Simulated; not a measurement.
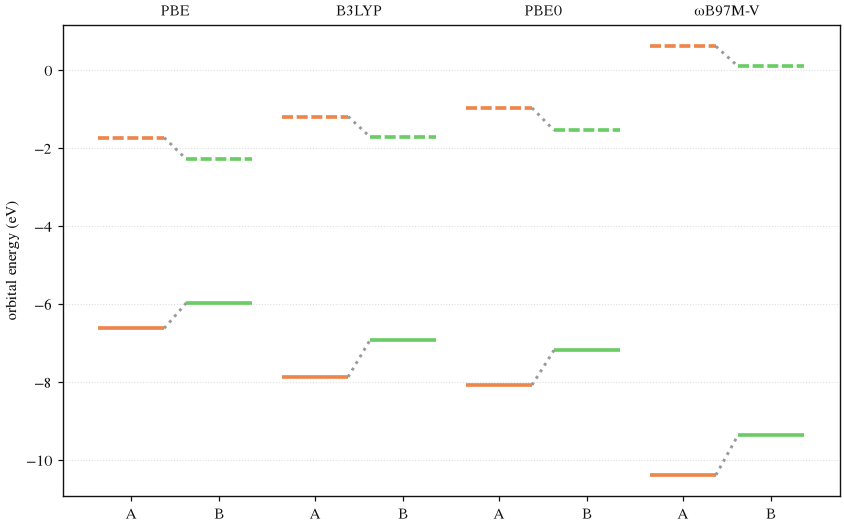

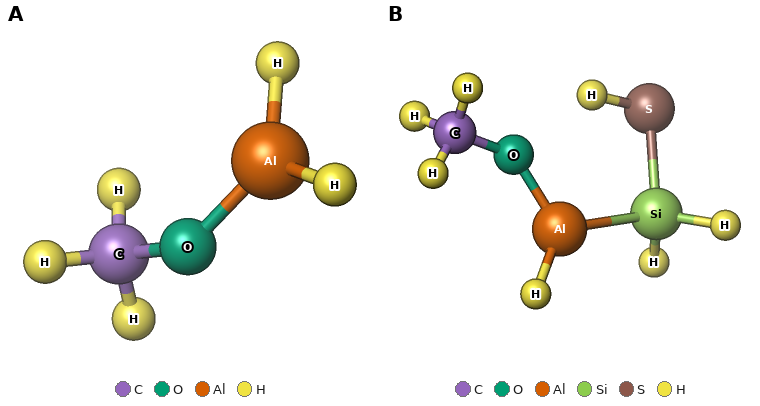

One change: A, CH₅AlO (SMILES C[O][AlH2]), becomes B, CH₇AlOSSi (SMILES C[O][AlH][SiH2]S). H on Al is replaced by SiH₃S (bound through Si). HOMO (solid) and LUMO (dashed) computed in def2-TZVPP at PBE0-D4/def2-TZVP geometries, both minima by their frequencies, gas phase. Empty levels above zero depend strongly on the basis.

What does the change do to HOMO and LUMO?

Answer. PBE: the HOMO rises by 0.65 eV, the LUMO falls by 0.55 eV, and the separation goes from 4.89 to 3.69 eV. B3LYP: the HOMO rises by 0.95 eV, the LUMO falls by 0.52 eV, and the separation goes from 6.68 to 5.20 eV. PBE0: the HOMO rises by 0.90 eV, the LUMO falls by 0.58 eV, and the separation goes from 7.11 to 5.64 eV. ωB97M-V: the HOMO rises by 1.02 eV, the LUMO falls by 0.51 eV, and the separation goes from 10.99 to 9.46 eV.

Do the functionals agree on the effect?

Answer. They agree on the direction for both levels; the HOMO shift lies between 0.65 and 1.02 eV and the LUMO shift between −0.58 and −0.51 eV, while the separations themselves differ by up to 6.1 eV between functionals.

Known limits of this run: one conformer of each flexible molecule.
